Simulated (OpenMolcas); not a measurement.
C2H2O: excited-state calculation (part 1 of 4)

- system: C2H2O
- method: CASPT2/ANO-L-VDZP (OpenMolcas 26.06)

The geometry comes from this level: PBE0-D4/def2-TZVP.

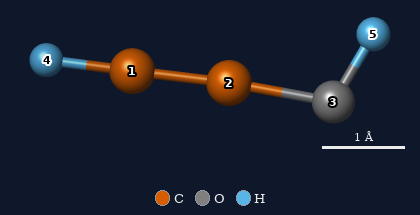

The structure as given in the input (ball-and-stick view, seen at a tilt; atoms are numbered from 1 in the order of the input).

## Input file
```
&gateway
 coord
 5
 bohr
 C     -1.94256287     0.07303791    -0.80137616
 C      0.01855711    -0.10015548     0.31533860
 O      2.07448465    -0.33281857     1.64389165
 H     -3.67625431     0.23030092    -1.80136253
 H      3.52577541     0.12965411     0.64354623
 basis = ANO-L-VDZP
 group = NoSym

&seward

&rasscf
 fileorb = $CurrDir/step2.RasOrb
 spin = 1
 nactel = 4 0 0
 inactive = 9
 ras2 = 3
 ciroot = 4 4 1
 orblisting = Nothing

&caspt2
 multistate = all
 imaginary = 0.2
```

Run as:
```bash
export MOLCAS_MEM=1860
pymolcas step6.input > step6.log
```

## What the program printed
```
--- Start Module: gateway ---

                                              &GATEWAY

                       available to each process: 1.9 GB of memory, 1 thread

++    Symmetry information:
      ---------------------

                    Character Table for C1

                             E
                    a        1  x, y, xy, Rz, z, xz, Ry, yz, Rx, I
--

++    Basis set information:
      ----------------------

      Basis set label: C.ANO-L...3S2P1D.

      Electronic valence basis set:
      ------------------
      Associated Effective Charge   6.000000 au
      Associated Actual Charge      6.000000 au
      Nuclear Model: Point charge

      Shell  nPrim  nBasis  Cartesian Spherical Contaminant
         s      14       3        X
         p       9       2        X
         d       4       1                 X

      Basis set label: O.ANO-L...3S2P1D.

      Electronic valence basis set:
      ------------------
      Associated Effective Charge   8.000000 au
      Associated Actual Charge      8.000000 au
      Nuclear Model: Point charge

      Shell  nPrim  nBasis  Cartesian Spherical Contaminant
         s      14       3        X
         p       9       2        X
         d       4       1                 X

      Basis set label: H.ANO-L...2S1P.

      Electronic valence basis set:
      ------------------
      Associated Effective Charge   1.000000 au
      Associated Actual Charge      1.000000 au
      Nuclear Model: Point charge

      Shell  nPrim  nBasis  Cartesian Spherical Contaminant
         s       8       2        X
         p       4       1        X
--

++    Molecular structure info:
      -------------------------

                    ************************************************
                    **** Cartesian Coordinates / bohr, angstrom ****
                    ************************************************

     Center  Label                x              y              z                     x              y              z
        1      C1              -1.942563       0.073038      -0.801376             -1.027960       0.038650      -0.424070
        2      C2               0.018557      -0.100155       0.315339              0.009820      -0.053000       0.166870
        3      O3               2.074485      -0.332819       1.643892              1.097770      -0.176120       0.869910
        4      H4              -3.676254       0.230301      -1.801363             -1.945390       0.121870      -0.953240
        5      H5               3.525775       0.129654       0.643546              1.865760       0.068610       0.340550

                    ***************************************
                    *    InterNuclear Distances / bohr    *
                    ***************************************

               1 C1            2 C2            3 O3            4 H4            5 H5
    1 C1       0.000000
    2 C2       2.263413        0.000000
    3 O3       4.720246        2.458866        0.000000
    4 H4       2.007583        4.270978        6.727398        0.000000
    5 H5       5.656300        3.530030        1.822311        7.606375        0.000000

                    *******************************************
                    *    InterNuclear Distances / angstrom    *
                    *******************************************

               1 C1            2 C2            3 O3            4 H4            5 H5
    1 C1       0.000000
    2 C2       1.197747        0.000000
    3 O3       2.497847        1.301176        0.000000
    4 H4       1.062367        2.260104        3.559985        0.000000
    5 H5       2.993185        1.868012        0.964325        4.025120        0.000000

                    **************************************
                    *    Valence Bond Angles / degree    *
                    **************************************
                          Atom centers                 Phi
                      2 C2       1 C1       4 H4       179.67
                      1 C1       2 C2       3 O3       176.63
                      2 C2       3 O3       5 H5       110.20

           ***************************************************************
           *              Valence Dihedral Angles / degree               *
           ***************************************************************
                    Atom centers                       Phi1     Phi2     Theta
           3 O3       2 C2       1 C1       4 H4        176.63   179.67   179.91
           1 C1       2 C2       3 O3       5 H5        176.63   110.20   179.98
--

            Nuclear Potential Energy             58.45996598 au

--- Stop Module: gateway /rc=_RC_ALL_IS_WELL_ ---

--- Start Module: seward ---

                                              &SEWARD

                       available to each process: 1.9 GB of memory, 1 thread

               SEWARD will generate:
                  Multipole Moment integrals up to order  2
                  Kinetic Energy integrals
                  Nuclear Attraction integrals (point charge)
                  One-Electron Hamiltonian integrals
                  Velocity integrals
                  Orbital angular momentum around (  0.2366  -0.1258   0.4593 )
                  Velocity quadrupole around (  0.2366  -0.1258   0.4593 )
                  Two-Electron Repulsion integrals

                   Integrals are discarded if absolute value <: 1.00E-14
                   Integral cutoff threshold is set to       <: 1.00E-16

            Nuclear Potential Energy             58.45996598 au

      Basis set specifications :
      Symmetry species         a
      Basis functions           52

--- Stop Module: seward /rc=_RC_ALL_IS_WELL_ ---
--- Module seward spent 2 seconds ---

--- Start Module: rasscf ---

                                              &RASSCF

                       available to each process: 1.9 GB of memory, 1 thread

      Header of the ONEINT file:
      --------------------------

      OrdInt status: non-squared

      Cartesian coordinates in angstrom:
      -----------------------------------------------------
      No.  Label        X            Y            Z
      -----------------------------------------------------
       1   C1        -1.02796000   0.03865000  -0.42407000
       2   C2         0.00982000  -0.05300000   0.16687000
       3   O3         1.09777000  -0.17612000   0.86991000
       4   H4        -1.94539000   0.12187000  -0.95324000
       5   H5         1.86576000   0.06861000   0.34055000
      -----------------------------------------------------
      Nuclear repulsion energy =   58.45996598

++    Wave function specifications:
      -----------------------------

      Number of closed shell electrons          18
      Number of electrons in active shells       4
      Max number of holes in RAS1 space          0
      Max nr of electrons in RAS3 space          0
      Number of inactive orbitals                9
      Number of active orbitals                  3
      Number of secondary orbitals              40
      Spin quantum number                      0.0
      State symmetry                             1
--

++    Orbital specifications:
      -----------------------

      Symmetry species                           1
                                                 a
      Frozen orbitals                            0
      Inactive orbitals                          9
      Active orbitals                            3
      RAS1 orbitals                              0
      RAS2 orbitals                              3
      RAS3 orbitals                              0
      Secondary orbitals                        40
      Deleted orbitals                           0
      Number of basis functions                 52
--

++    CI expansion specifications:
      ----------------------------

      Number of CSFs                             6
      Number of spin combinations                6
      Number of determinants                     9
      Number of root(s) required                 4
      Root chosen for geometry opt.              4
      CI roots used                              1     2     3     4
      weights                                0.250 0.250 0.250 0.250
      highest root included in the CI            4
      max. size of the explicit Hamiltonian      6
--

++    Optimization specifications:
      ----------------------------

      RASSCF algorithm: Conventional
      Maximum number of macro iterations       200
      Maximum number of SX iterations          100
      Threshold for RASSCF energy            1.000E-08
      Threshold for max MO rotation          1.000E-01
      Threshold for max BLB element          1.000E-04
      Level shift parameter                  5.000E-01
      Make Quasi-Newton update
--

      The MO-coefficients are taken from the file:
      step2.RasOrb
      Title: RASSCF average (pseudo-natural) orbitals

      Total molecular charge    0.00

      ************************************************************************************************************************
      *                                            Wave function control section                                             *
      ************************************************************************************************************************

                                         RASSCF iterations: Energy and convergence statistics
                                         ----------------------------------------------------

          iter iter root      energy       change     param      element    value   shift minimum  type update hh:mm:ss
 Nr of preliminary CI iterations:   1
        1   1   12    0  -151.18419490    0.00E+00  -7.91E-02    3  10 1 -1.16E-01*  0.50   0.00    SX    NO    0:00:00
        2   1    8    0  -151.24966607   -6.55E-02* -7.43E-02   12  23 1 -6.10E-02*  0.49   0.00    SX    NO    0:00:00
        3   1    6    0  -151.27610824   -2.64E-02* -7.23E-02   12  21 1  3.99E-02*  0.47   0.00    SX    NO    0:00:00
        4   1   11    0  -151.28984920   -1.37E-02* -6.26E-02   12  21 1  2.62E-02*  0.47   0.00    SX    NO    0:00:00
        5   1    8    0  -151.29718511   -7.34E-03* -7.28E-02   12  21 1  1.70E-02*  0.46   2.50    LS   YES    0:00:00
        6   1    7    0  -151.30278494   -5.60E-03* -6.90E-02   12  19 1  1.03E-02*  0.46   2.20    LS   YES    0:00:00
        7   1    6    0  -151.30509670   -2.31E-03*  3.82E-02    9  15 1 -7.78E-03*  0.46   1.30    QN   YES    0:00:00
        8   1    6    0  -151.30594323   -8.47E-04*  4.90E-02   12  23 1  5.52E-03*  0.46   2.50    LS   YES    0:00:00
        9   1    6    0  -151.30635197   -4.09E-04* -1.75E-02   12  21 1 -7.08E-03*  0.47   1.11    QN   YES    0:00:00
       10   1    6    0  -151.30683817   -4.86E-04* -1.71E-02   12  21 1 -4.49E-03*  0.47   2.04    LS   YES    0:00:00
       11   1    6    0  -151.30702737   -1.89E-04* -1.03E-02    4  43 1 -3.03E-03*  0.47   1.16    QN   YES    0:00:00
       12   1    5    0  -151.30716489   -1.38E-04* -3.92E-02    9  15 1  2.21E-03*  0.47   1.93    QN   YES    0:00:00
       13   1    6    0  -151.30744871   -2.84E-04* -3.82E-01*   9  10 1 -4.78E-03*  0.47   2.50    QN   YES    0:00:00
       14   1    8    0  -151.31046706   -3.02E-03* -2.68E-01*   9  10 1 -3.15E-02*  0.41   1.15    QN   YES    0:00:00
       15   1   28    0  -151.30964883    8.18E-04*  8.57E-02    4  43 1  4.25E-02*  0.32   0.43    QN   YES    0:00:00
       16   1    7    0  -151.31159040   -1.94E-03*  3.23E-02    9  10 1 -3.89E-02*  0.35   2.50    QN   YES    0:00:00
       17   1    8    0  -151.31415382   -2.56E-03* -3.88E-02    9  10 1 -3.84E-02*  0.36   2.50    QN   YES    0:00:00
       18   1   10    0  -151.31917288   -5.02E-03* -1.29E-01*   9  10 1 -3.91E-02*  0.35   2.50    QN   YES    0:00:00
       19   1   44    0  -151.32803769   -8.86E-03* -2.67E-01*   9  15 1 -4.92E-02*  0.30   2.50    QN   YES    0:00:00
       20   1   93    0  -151.34310196   -1.51E-02*  1.44E-01*   9  15 1 -7.05E-02*  0.30   2.36    SX   YES    0:00:00
       21   1   17    0  -151.37066481   -2.76E-02*  4.50E-01*   9  10 1 -5.64E-02*  0.28   2.50    QN   YES    0:00:00
       22   1   10    0  -151.40094443   -3.03E-02* -1.06E-01*   4  10 1 -3.01E-02*  0.29   0.77    QN   YES    0:00:00
       23   1    8    0  -151.40888314   -7.94E-03*  3.65E-02    9  18 1  1.88E-02*  0.30   1.33    QN   YES    0:00:00
       24   1    7    0  -151.41116527   -2.28E-03*  5.10E-02    5  10 1  1.20E-02*  0.31   0.84    QN   YES    0:00:00
       25   1    7    0  -151.41348861   -2.32E-03*  2.79E-02    9  10 1 -9.24E-03*  0.31   0.99    QN   YES    0:00:00
       26   1    6    0  -151.41438048   -8.92E-04*  2.65E-02   12  14 1  5.91E-03*  0.31   1.74    QN   YES    0:00:00
       27   1    6    0  -151.41492458   -5.44E-04*  2.39E-02   12  14 1  4.51E-03*  0.31   1.28    QN   YES    0:00:00
       28   1    6    0  -151.41517188   -2.47E-04* -2.79E-02   12  14 1  3.09E-03*  0.31   1.78    QN   YES    0:00:00
       29   1    5    0  -151.41539492   -2.23E-04* -1.79E-02   12  16 1 -1.88E-03*  0.31   1.66    QN   YES    0:00:00
       30   1    6    0  -151.41551203   -1.17E-04*  1.31E-02   12  16 1 -2.25E-03*  0.31   1.70    QN   YES    0:00:00
       31   1    5    0  -151.41559126   -7.92E-05*  2.07E-02   12  16 1 -2.05E-03*  0.31   1.99    QN   YES    0:00:00
       32   1    6    0  -151.41568960   -9.83E-05* -3.75E-02   12  13 1 -2.29E-03*  0.31   2.11    QN   YES    0:00:00
       33   1    5    0  -151.41584110   -1.52E-04* -7.86E-02   12  13 1 -3.09E-03*  0.31   2.48    QN   YES    0:00:00
       34   1    6    0  -151.41613177   -2.91E-04* -1.51E-01*  12  13 1 -4.54E-03*  0.30   2.24    QN   YES    0:00:00
       35   1    7    0  -151.41660530   -4.74E-04* -1.30E-01*  12  14 1 -7.51E-03*  0.29   1.24    QN   YES    0:00:00
       36   1    7    0  -151.41719120   -5.86E-04* -1.89E-01*  12  16 1  9.76E-03*  0.27   1.72    QN   YES    0:00:00
       37   1    7    0  -151.41861634   -1.43E-03*  2.20E-01*  12  16 1  1.42E-02*  0.24   1.83    QN   YES    0:00:00
       38   1    7    0  -151.42107544   -2.46E-03*  2.61E-01*  12  16 1  1.74E-02*  0.22   2.28    QN   YES    0:00:00
       39   1    8    0  -151.42432851   -3.25E-03*  2.03E-01*  12  16 1  1.75E-02*  0.22   1.59    QN   YES    0:00:00
       40   1    8    0  -151.42709915   -2.77E-03*  5.72E-02   11  16 1 -1.41E-02*  0.21   1.28    QN   YES    0:00:00
       41   1    7    0  -151.42976169   -2.66E-03*  8.12E-02   11  16 1 -8.44E-03*  0.21   1.18    QN   YES    0:00:00
       42   1    7    0  -151.43099222   -1.23E-03* -3.13E-02    9  17 1 -5.46E-03*  0.21   1.46    QN   YES    0:00:00
       43   1    6    0  -151.43158756   -5.95E-04* -1.23E-02   12  15 1  3.81E-03*  0.21   1.25    QN   YES    0:00:00
       44   1    6    0  -151.43174475   -1.57E-04*  1.55E-02   12  15 1  3.27E-03*  0.21   1.56    QN   YES    0:00:00
       45   1    6    0  -151.43184170   -9.69E-05*  1.86E-02   12  15 1  2.56E-03*  0.21   1.76    QN   YES    0:00:00
       46   1    6    0  -151.43191910   -7.74E-05*  1.98E-02   12  15 1  1.71E-03*  0.21   1.74    QN   YES    0:00:00
       47   1    6    0  -151.43197857   -5.95E-05*  1.50E-02    9  19 1 -1.23E-03*  0.21   1.57    QN   YES    0:00:00
       48   1    6    0  -151.43201535   -3.68E-05* -6.08E-03   11  13 1  1.11E-03*  0.21   1.35    QN   YES    0:00:00
       49   1    5    0  -151.43203075   -1.54E-05*  3.11E-03    9  17 1 -4.09E-04*  0.21   1.27    QN   YES    0:00:00
       50   1    5    0  -151.43203542   -4.67E-06* -7.34E-04    9  17 1 -3.01E-04*  0.21   1.30    QN   YES    0:00:00
       51   1    5    0  -151.43203646   -1.04E-06*  3.95E-04    9  18 1 -1.17E-04*  0.21   1.34    QN   YES    0:00:00
       52   1    5    0  -151.43203669   -2.31E-07*  3.48E-04    8  10 1 -6.29E-05   0.21   1.36    QN   YES    0:00:00
       53   1    4    0  -151.43203675   -5.93E-08*  2.90E-04    8  10 1 -3.30E-05   0.21   1.45    QN   YES    0:00:00
       54   1    4    0  -151.43203677   -2.09E-08*  1.69E-04   12  18 1  1.89E-05   0.21   1.44    QN   YES    0:00:00
       55   1    4    0  -151.43203678   -7.06E-09   7.15E-05   12  18 1  1.22E-05   0.21   1.39    QN   YES    0:00:00
      Convergence after 55 iterations
       56   1    4    0  -151.43203678   -2.04E-09   7.15E-05   12  18 1  6.56E-06   0.21   1.39    QN   YES    0:00:00

      ************************************************************************************************************************
                                                      Wave function printout:
                       occupation of active orbitals, and spin coupling of open shells (u,d: Spin up or down)
      ************************************************************************************************************************

      Note: transformation to natural orbitals
      has been made, which may change the order of the CSFs.

      printout of CI-coefficients larger than  0.05 for root  1
      energy=    -151.686499
      conf/sym  111     Coeff  Weight
             1  220   0.99951 0.99901

      printout of CI-coefficients larger than  0.05 for root  2
      energy=    -151.474055
      conf/sym  111     Coeff  Weight
             4  u2d  -1.00000 0.99999

      printout of CI-coefficients larger than  0.05 for root  3
      energy=    -151.458656
      conf/sym  111     Coeff  Weight
             2  2ud   0.99963 0.99925

      printout of CI-coefficients larger than  0.05 for root  4
      energy=    -151.108937
      conf/sym  111     Coeff  Weight
             3  202  -0.19551 0.03822
             6  022   0.98066 0.96170

      Natural orbitals and occupation numbers for root  1
      sym 1:   1.999754   1.999744   0.000502

      Natural orbitals and occupation numbers for root  2
      sym 1:   0.999976   2.000000   1.000024

      Natural orbitals and occupation numbers for root  3
      sym 1:   1.999999   1.040752   0.959249

      Natural orbitals and occupation numbers for root  4
      sym 1:   0.076600   1.923552   1.999847

      ************************************************************************************************************************
      *                                                    Final results                                                     *
      ************************************************************************************************************************

++    Final optimization conditions:
      ------------------------------
```

Timing: the OpenMolcas run behind this (5 atoms in its input) took 9.6 s (wall time) on one thread of Arm Neoverse V1. The host was shared with other jobs, which can slow a run.
